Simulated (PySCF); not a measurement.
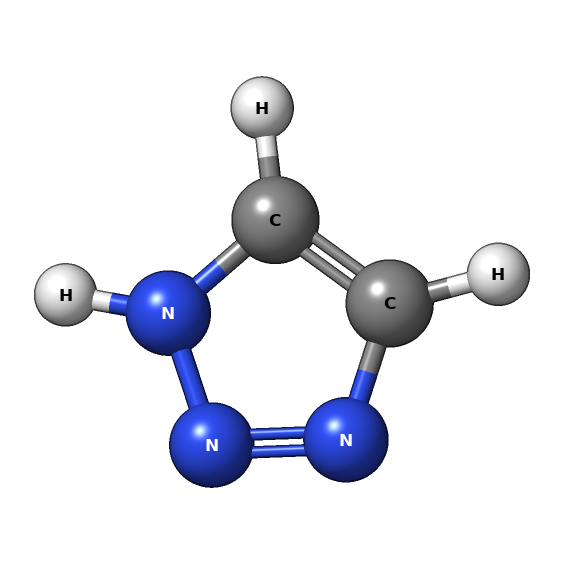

The picture shows a molecular structure as a ball-and-stick model. Double and triple bonds are drawn as two and three sticks.

The geometry was computed by an optimisation with PBE0-D3(BJ)/def2-TZVP. No frequency run is at hand to confirm it as a minimum.

Describe the molecule.

It has 8 atoms: 2 carbon, 3 hydrogen and 3 nitrogen (C₂H₃N₃). Its SMILES string is `c1c[nH]nn1`. Independent rings (smallest set): 1 of 5 members, 1 of them aromatic. This geometry has Cs symmetry. All atoms lie on one plane. Coordination: 2 C trigonal planar; 1 N trigonal planar; 2 N bent.

The parts below concern this one geometry. Atoms keep their numbers from picture to picture.

Dipole moment

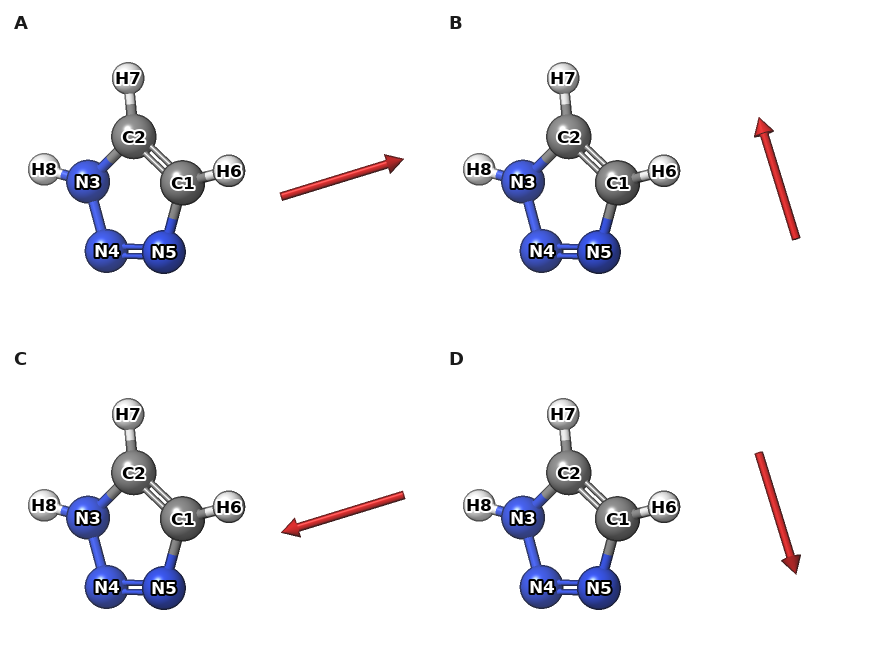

The same molecule four times, each with an arrow. No frequency run is at hand to confirm it as a minimum. Method: ωB97X-D/pcSseg-2 in chloroform (IEF-PCM) (PySCF 2.14.0).

> Which arrow points along the dipole moment, from the negative to the positive end?

B. The dipole moment is 5.66 D; it points from the side of N5 to the side of H7 (the outermost atoms at the two ends).

Ring current

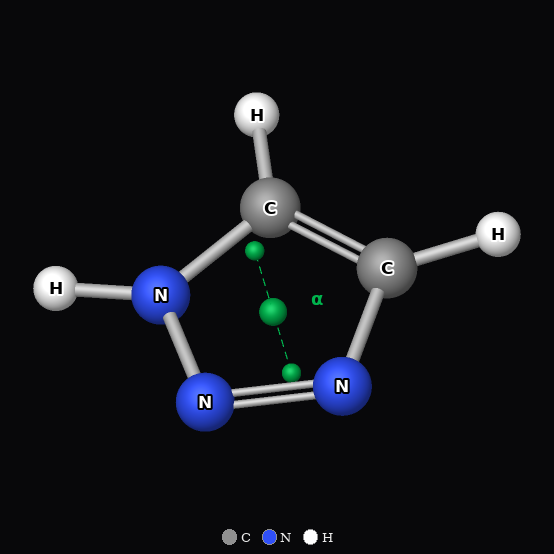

The small points mark where nucleus-independent chemical shifts (NICS) were computed: at the centre of each lettered ring and 1 Å above and below it. No frequency run is at hand to confirm it as a minimum. Properties computed with GIAO PBE0/pcSseg-2 NMR shielding, non-relativistic, gas phase (PySCF 2.14.0).

Give NICS(0), NICS(1) and the out-of-plane component NICS(1)zz for each ring (means of the two sides).

```
ring  members  NICS(0)  NICS(1)  NICS(1)zz
   α     C2N3    −14.2    −12.6      −37.0
```

Values in ppm.

> What do the values say about the ring currents?

Ring α: diatropic, as in an aromatic ring. NICS is one index among several.

NMR shielding

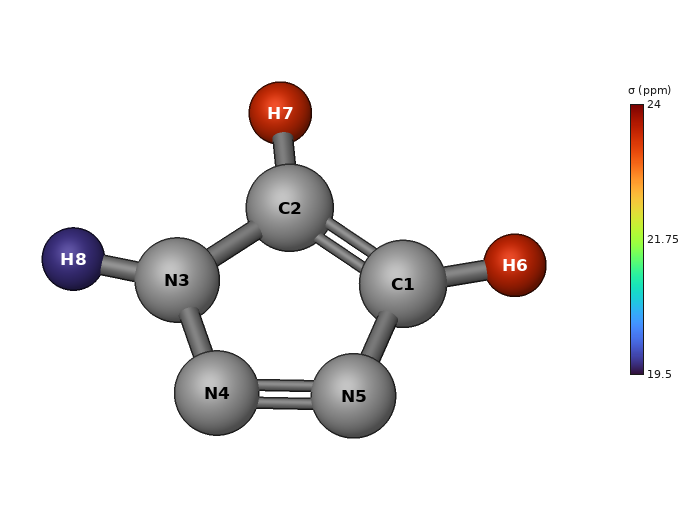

Atoms are coloured by their isotropic NMR shieldings (H only, the others grey). No frequency run is at hand to confirm it as a minimum. Method: GIAO ωB97X-D/pcSseg-2 NMR shielding, non-relativistic, IEF-PCM chloroform (PySCF 2.14.0).

List the isotropic NMR shieldings of the H atoms.

```
atom  σ (ppm)
  H6    23.55
  H7    23.49
  H8    19.68
```

Wall time of the runs with 8 atoms in the input: PBE0/pcSseg-2 NMR shielding, 30 s; wB97X-D/pcSseg-2 NMR shielding, 36 s; PBE0-D3(BJ)/def2-TZVP geometry optimisation, 3 min. They ran on one thread of Arm Neoverse N1. The times give a sense of scale, and aren't a controlled comparison. The hosts were shared, so the times are rough.
